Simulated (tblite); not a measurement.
## C$_{3}$H$_{13}$BO$_{2}$Si$_{3}$: frequency calculation

System: C$_{3}$H$_{13}$BO$_{2}$Si$_{3}$.
Method: GFN2-xTB harmonic vibrations, gas phase (tblite 0.8.0).

It belongs to a series of runs on one base structure; here: H on Si replaced by B(OH)2.

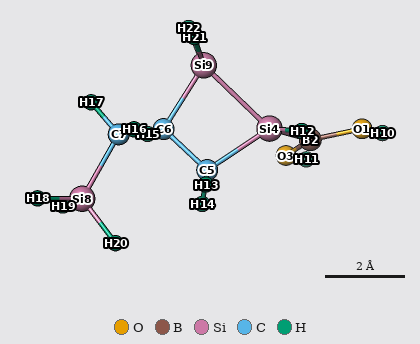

**Figure 1.** The structure as given in the input (ball-and-stick view, seen at a tilt; atoms are numbered from 1 in the order of the input).

The input:
```
{"job": {"kind": "ir", "xc": "GFN2-xTB", "basis": "xTB"}, "charge": 0, "multiplicity": 1}
O      4.320232    -0.568568     0.989055
B      3.094361    -0.877205     0.500856
O      2.846745    -2.006041    -0.203108
Si     1.658975     0.426634     0.773574
C     -0.168831    -0.206336     0.857579
C     -0.741845     0.306296    -0.484149
C     -2.159168     0.856179    -0.365194
Si    -3.439533    -0.438789     0.177492
Si     0.639791     1.551396    -1.006541
H      5.040833    -1.186562     0.838752
H      3.571113    -2.617257    -0.358076
H      1.901939     1.315609     1.935782
H     -0.696346     0.268451     1.685240
H     -0.306154    -1.280911     0.979085
H     -0.763283    -0.526735    -1.194530
H     -2.155095     1.694540     0.335874
H     -2.460128     1.269383    -1.331744
H     -4.778507     0.159263     0.162287
H     -3.411718    -1.569940    -0.754888
H     -3.174545    -0.930959     1.530579
H      0.181733     2.939822    -0.850632
H      0.989021     1.441116    -2.433247
```

The first line tells a small driver script what to run in tblite; the rest is the geometry in Å.

Run on 1 CPU thread, shared host.

Command:
```bash
OMP_NUM_THREADS=1 python <driver script> task.json out
```

Output:
```
mode    cm-1     km/mol
  1      21.6      1.36
  2      24.9      0.02
  3      64.4      1.70
  4      65.8      0.46
  5      94.3      0.74
  6     124.7      0.82
  7     142.4      0.45
  8     220.7      6.45
  9     247.3      2.87
 10     309.4     32.08
 11     349.5      6.12
 12     363.1      0.30
 13     386.9      5.83
 14     408.1      5.58
 15     437.8     22.77
 16     501.5      0.34
 17     508.0     15.23
 18     527.9    294.99
 19     538.1     72.92
 20     574.5      1.64
 21     591.0      7.50
 22     621.3    296.68
 23     630.1    327.85
 24     640.8     26.85
 25     698.8    138.61
 26     735.1     54.00
 27     753.4      4.22
 28     756.5     58.08
 29     787.0    195.84
 30     795.8    259.08
 31     804.6    202.31
 32     810.9    236.13
 33     819.7    260.42
 34     920.8    227.21
 35     961.0     41.46
 36     977.7     22.26
 37    1058.4      4.48
 38    1106.5      3.26
 39    1135.4     27.65
 40    1211.0      8.95
 41    1219.6    248.38
 42    1225.3     41.49
 43    1230.8    183.68
 44    1265.3      1.28
 45    1317.6      2.96
 46    1482.2      0.99
 47    1493.2      0.42
 48    2069.4    310.08
 49    2149.8    495.59
 50    2179.7    215.92
 51    2235.1    478.09
 52    2239.7    323.35
 53    2259.2    192.98
 54    2914.7     27.01
 55    2942.4     59.72
 56    2960.6     24.11
 57    2971.5     61.68
 58    2988.2     21.31
 59    3531.3     19.40
 60    3543.1     10.54
```

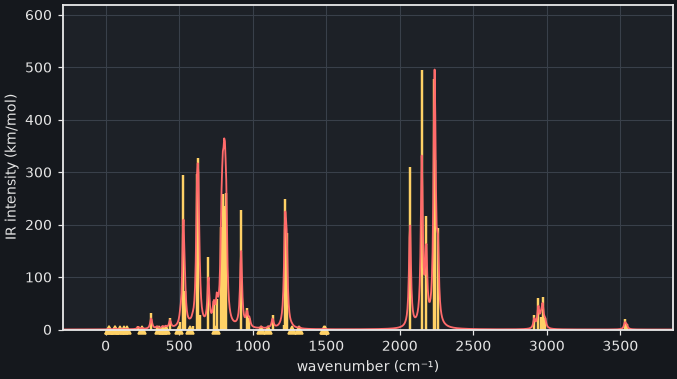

**Figure 2.** Harmonic infrared spectrum, unscaled: sticks (degenerate modes added up, dark ones marked on the axis) with a Lorentzian envelope of 16 cm⁻¹ full width, scaled to the tallest stick. 60 modes from 22 to 3543 cm⁻¹, none imaginary. The strongest line is at 2150 cm⁻¹ (496 km/mol).

Summary:

- outcome: converged
- total energy: −751.9982 eV
- zero-point energy: 95.7030 kcal/mol
- wall time: 1.5 s
- peak memory: 0.18 GiB

Hardware: one thread of Intel Xeon Platinum 8488C. The machine was shared with other jobs.
